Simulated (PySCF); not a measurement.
## Geometry relaxation of GeH₂Br₂F (charge −1)

GeH₂Br₂F, charge −1, computed with PBE0-D3(BJ)/ma-def2-SVP geometry optimisation, gas phase (PySCF 2.14.0).

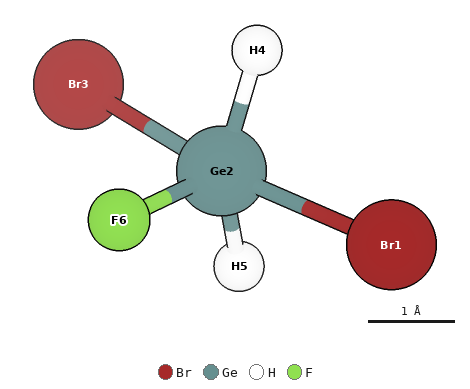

**Figure 1.** The input geometry (ball-and-stick view, seen at a tilt; atoms are numbered from 1 in the order of the input). Sticks mark near contacts.

### Input
```
{"job": {"xc": "PBE0", "basis": "ma-def2-SVP", "d3": "d3bj", "grid": 1, "kind": "geom"}, "charge": -1, "multiplicity": 1}
Br    -2.417759     0.236468     0.236064
Ge     0.063611     0.149596     0.148793
Br     2.480919    -0.367448    -0.118482
H      0.028269    -0.826901     1.315427
H     -0.029499     0.282344    -1.364548
F      0.313295     1.776367     0.816661
```

The first line tells a small driver script what to run in PySCF; the rest is the geometry in Å.

Launch command:
```bash
OMP_NUM_THREADS=1 python <driver script> task.json out
```

### What the program printed
```
step   0  E = -7324.64957999  max force = 0.014273
step   1  E = -7324.65351882  max force = 0.002870
step   2  E = -7324.65353825  max force = 0.003757
step   3  E = -7324.65399727  max force = 0.001695
step   4  E = -7324.65401066  max force = 0.001508
step   5  E = -7324.65400789  max force = 0.000619
step   6  E = -7324.65401226  max force = 0.000083
optimisation converged
```

### Trajectory as extended XYZ (Å, eV, eV/Å), 7 frames, from step=0 to step=6
```
6
Properties=species:S:1:pos:R:3:forces:R:3 step=0 energy=-199313.86718
Br   -2.4178    0.2365    0.2361   -0.7339   0.0703   0.0545
Ge    0.0636    0.1496    0.1488    0.0791   0.4551   0.1796
Br    2.4809   -0.3674   -0.1185    0.7164  -0.0924  -0.0691
H     0.0283   -0.8269    1.3154   -0.0301  -0.2312  -0.0504
H    -0.0295    0.2823   -1.3645   -0.0301  -0.2004  -0.1211
F     0.3133    1.7764    0.8167   -0.0014  -0.0013   0.0065
6
Properties=species:S:1:pos:R:3:forces:R:3 step=1 energy=-199313.97436
Br   -2.4831    0.3242    0.2903   -0.1276   0.0690   0.0517
Ge    0.0676    0.1713    0.1623   -0.0119  -0.0059  -0.0768
Br    2.5724   -0.2865   -0.0940    0.1476   0.0609   0.0100
H     0.0188   -0.9249    1.2223   -0.0042   0.0083  -0.0126
H    -0.0440    0.1688   -1.3587   -0.0136  -0.0557   0.0048
F     0.3072    1.7973    0.8109    0.0098  -0.0766   0.0230
6
Properties=species:S:1:pos:R:3:forces:R:3 step=2 energy=-199313.97489
Br   -2.4729    0.4722    0.4034    0.0272  -0.0577  -0.0177
Ge    0.0602    0.1500    0.1466   -0.0307  -0.1932  -0.0576
Br    2.6004   -0.1069   -0.0897    0.0211  -0.0312  -0.0269
H     0.0323   -1.0322    1.1049   -0.0229  -0.0109   0.1308
H    -0.0847    0.0183   -1.3638   -0.0358   0.1142  -0.0802
F     0.3016    1.7466    0.8381    0.0411   0.1788   0.0517
6
Properties=species:S:1:pos:R:3:forces:R:3 step=3 energy=-199313.98738
Br   -2.4895    0.3930    0.3915    0.0473   0.0040   0.0036
Ge    0.0617    0.1504    0.1472    0.0359   0.0861   0.0652
Br    2.6007   -0.1777   -0.1410   -0.0442  -0.0031  -0.0077
H     0.0422   -0.9834    1.1690   -0.0017   0.0025  -0.0343
H    -0.0990    0.1097   -1.3704    0.0002  -0.0024   0.0281
F     0.3211    1.7559    0.8415   -0.0374  -0.0872  -0.0549
6
Properties=species:S:1:pos:R:3:forces:R:3 step=4 energy=-199313.98775
Br   -2.4791    0.3971    0.4168   -0.0052   0.0049   0.0101
Ge    0.0635    0.1531    0.1513   -0.0082  -0.0775  -0.0418
Br    2.5926   -0.1828   -0.1615   -0.0026   0.0044   0.0022
H     0.0507   -0.9889    1.1624   -0.0008  -0.0007  -0.0006
H    -0.1116    0.1140   -1.3629   -0.0016  -0.0080  -0.0094
F     0.3219    1.7557    0.8323    0.0184   0.0769   0.0395
6
Properties=species:S:1:pos:R:3:forces:R:3 step=5 energy=-199313.98767
Br   -2.4736    0.4113    0.4401   -0.0044  -0.0001   0.0034
Ge    0.0631    0.1511    0.1502    0.0025   0.0221  -0.0035
Br    2.5879   -0.1799   -0.1761    0.0055   0.0003   0.0026
H     0.0540   -0.9977    1.1539   -0.0019   0.0056   0.0080
H    -0.1241    0.1062   -1.3631   -0.0018   0.0040  -0.0026
F     0.3302    1.7569    0.8339    0.0002  -0.0318  -0.0079
6
Properties=species:S:1:pos:R:3:forces:R:3 step=6 energy=-199313.98779
Br   -2.4749    0.4146    0.4419    0.0041  -0.0004  -0.0005
Ge    0.0628    0.1510    0.1488    0.0024  -0.0016   0.0012
Br    2.5879   -0.1844   -0.1790   -0.0007  -0.0024  -0.0007
H     0.0521   -0.9961    1.1544   -0.0017  -0.0012  -0.0012
H    -0.1260    0.1109   -1.3646   -0.0006   0.0013   0.0019
F     0.3355    1.7521    0.8374   -0.0034   0.0043  -0.0006
```

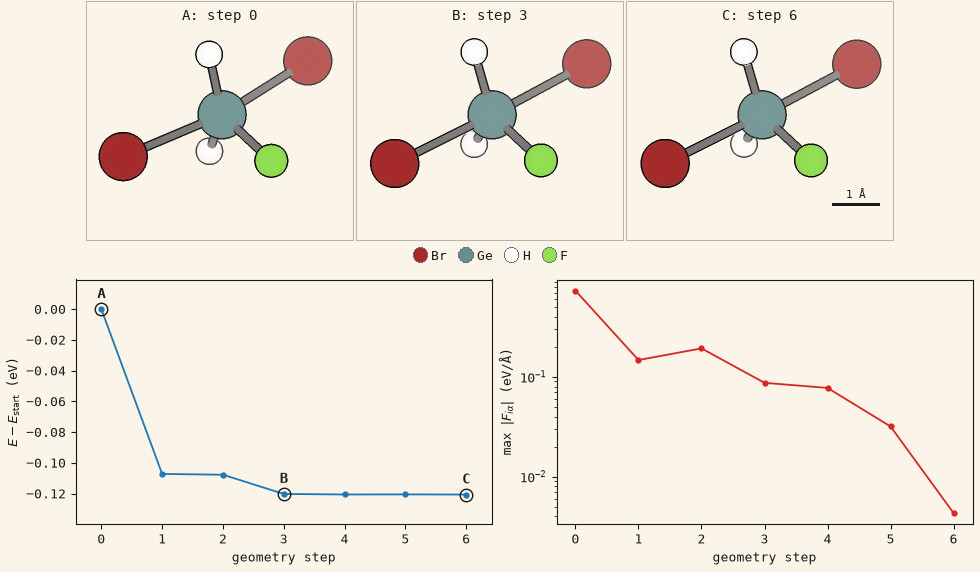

**Figure 2.** Frames of the relaxation (ball-and-stick view, seen at a tilt) above the curves, on which the letters mark them (steps are counted from 0).

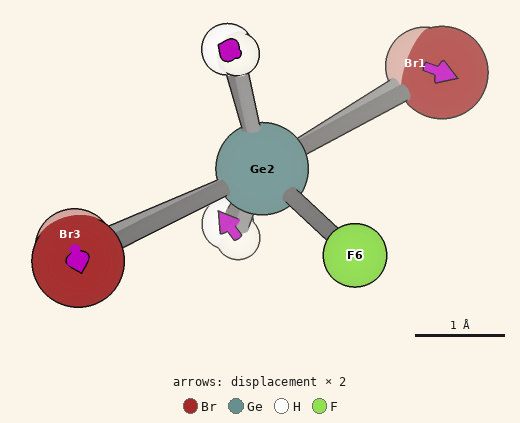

**Figure 3.** Start (faint) and end (solid) with the displacements as pink arrows, magnified 2 times (ball-and-stick view, seen at a tilt). The two geometries are laid on each other by the best rigid fit. After 6 geometry steps the energy has fallen by 0.121 eV. Largest force component: 0.73 eV/Å at the start, 0.0043 eV/Å at the end. The largest moves after the best rigid fit, 0.22 Å, are those of Br1 and Br3. Largest moves by element: Br 0.22 Å, H 0.21 Å, F 0.01 Å. Ge stays in place. Among the contacts that change: Br1–Ge2 2.484 → 2.568 Å, Ge2–Br3 2.486 → 2.568 Å, Ge2–F6 1.776 → 1.764 Å. Among the angles that change: H4–Ge2–H5 144.8° → 129.3°, Br1–Ge2–Br3 169.1° → 178.2°, H4–Ge2–F6 107.6° → 115.2°. (Atoms are counted from 1 in the order of the input.)

### Summary

```csv
quantity,value
outcome,converged
total energy,−7324.654012 hartree
point group,C2v
hardware,"1 CPU thread, shared host"
wall time,78 s
peak memory,0.6 GiB
```

Hardware: one thread of Intel Xeon Platinum 8259CL. The machine was shared with other jobs.
